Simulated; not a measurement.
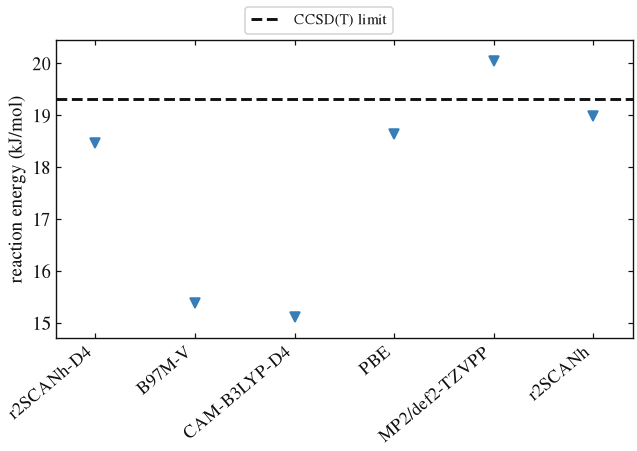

Electronic reaction energy of CH₃BrOSn (C[O][Sn][Br]) [singlet] + CH₃F₃OSn (C[O][Sn]([F])([F])[F]) → C₂H₆O₂Sn (C[O][Sn][O]C) [singlet] + SnBrF₃ ([F][Sn]([F])([F])[Br]) (SMILES in brackets) at several levels (functionals in def2-TZVPP unless a basis is named), isolated molecules at PBE0-D4 triple-zeta geometries, minima by their frequencies, no zero-point or thermal terms. The line is frozen-core CCSD(T) at the basis limit (MP2 extrapolated from triple and quadruple zeta, plus CCSD(T) less MP2 in a smaller set). No dispersion term is added to PBE and r2SCANh. The distance of MP2/def2-TZVPP to the limit includes basis error. Core potentials past Kr.

What do zero-point energy and temperature add?

Answer. Zero-point change −1.6 kJ/mol; at 298.15 K and 1 bar the CCSD(T) limit plus thermal terms gives an enthalpy of reaction of 17.9 and a free energy of 24.1 kJ/mol (harmonic PBE0-D4 modes, ideal gas).

What range do the values span, the line included?

Answer. From 15.1 kJ/mol (CAM-B3LYP-D4) to 20.0 kJ/mol (MP2/def2-TZVPP).

Caveats: no scalar relativity up to krypton; outer-core shells are correlated without core-valence functions, which makes the correlated values less sure; spin-orbit coupling is left out, and with Sn it can shift these values; one conformer of each flexible molecule.
